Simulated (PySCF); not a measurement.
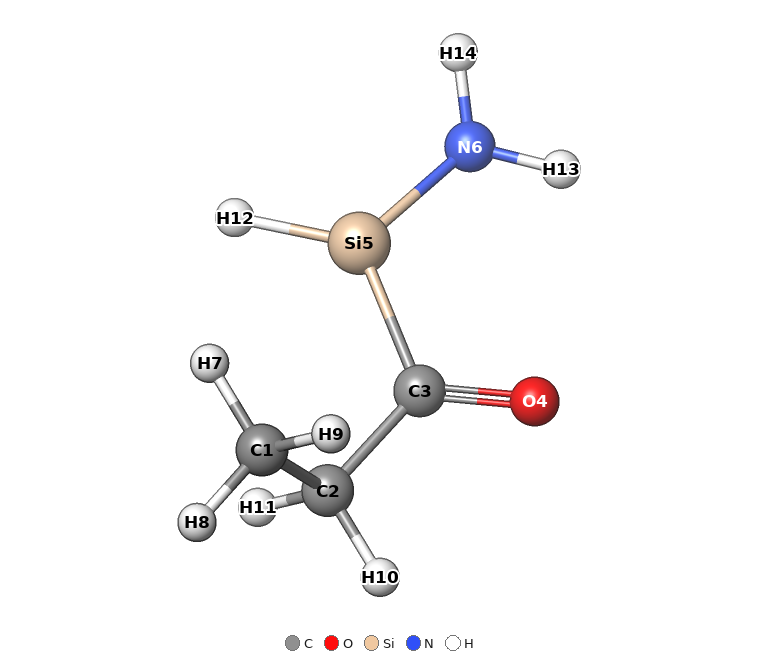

The species is neutral and a spin doublet. The geometry was computed by an optimisation with GFN2-xTB. No frequency run is at hand to confirm it as a minimum. Level of theory: UKS B3LYP, pcH-1 on C H N O Si, non-relativistic (PySCF 2.14.0). Fermi-contact and spin-dipolar terms alone, no spin-orbit part.

> Which nucleus has the largest dipolar (anisotropic) hyperfine coupling?

29Si at Si5: principal values −134.0, 66.2, 67.8 MHz.

List the isotropic and dipolar parts for the nuclei with the largest dipolar parts, one of each equivalent set.

```tsv
atom	isotope	a_iso (MHz)	dipolar part (MHz)
Si5	29Si	−140.4	−134.0, 66.2, 67.8
O4	17O	−15.6	−69.8, 32.8, 37.0
N6	14N	6.6	−7.1, −6.8, 13.9
H14	1H	5.9	−8.3, −4.2, 12.5
C3	13C	−14.1	−10.1, −1.0, 11.2
H13	1H	−9.1	−7.2, −2.8, 10.0
H12	1H	−8.5	−9.3, 2.3, 7.0
H7	1H	4.3	−3.7, −0.1, 3.8
```

The geometry is semi-empirical. Around Si such bond lengths and angles can be off by a tenth of an ångström or more and by several degrees, and values that hang on the shape move with them.

Time and hardware: the PySCF run behind this (14 atoms in its input) took 2.4 min of wall time on one thread of Intel Xeon at 2.5 GHz, with a peak memory of 0.85 GiB. The host was shared, so the time is rough.
